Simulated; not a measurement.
# Au (fcc type): the cost of one run

Computed with an electronic-structure code (DFT, PBE, PAW with the program's default frozen-core files, scalar-relativistic, unless a step's input says otherwise).

## (1) The starting structure

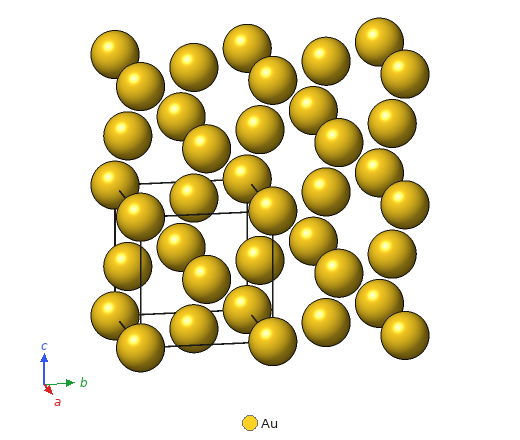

Start, viewed slightly off an axis; gold amber. 1×2×2 cells are drawn. Atoms on the faces are drawn again on the opposite ones. The cell drawn here is the conventional one.

Structure file:

```
CELL_PARAMETERS angstrom
0.00000 2.07827 2.07827
2.07827 0.00000 2.07827
2.07827 2.07827 0.00000
ATOMIC_POSITIONS crystal
Au 0.00000 0.00000 0.00000
```

## (2) Cell relaxed at zero pressure, PAW

input.yaml reads:

```yaml
crystal:
  lattice:
    - [0.0, 2.0782718017, 2.0782718017]
    - [2.0782718017, 0.0, 2.0782718017]
    - [2.0782718017, 2.0782718017, 0.0]
  atoms:
    - { symbol: Au, position: [0.0, 0.0, 0.0] }
kpoints:
  mp_grid: { grid: [16, 16, 16] }
scf:
  occupations: { method: fermi_dirac, width: 0.1 }
hamiltonian:
  xc: pbe
  pseudopotentials: { kind: paw }
output:
  forces: true
  stress: true
relax:
  f_tol: 0.005
  max_steps: 40
  cell: {}
```

The run is started by

```bash
> dft run input.yaml --threads 1 --pin off --max-ram 3584MiB --backend cpu --events-out ev --progress --plain --runs-dir out
```

**Question.** How long does this run take on 1 thread of Intel Xeon Platinum 8559C (Emerald Rapids), shared host, and how much memory does it need?

About 3.6 s, with a peak of 0.37 GiB.
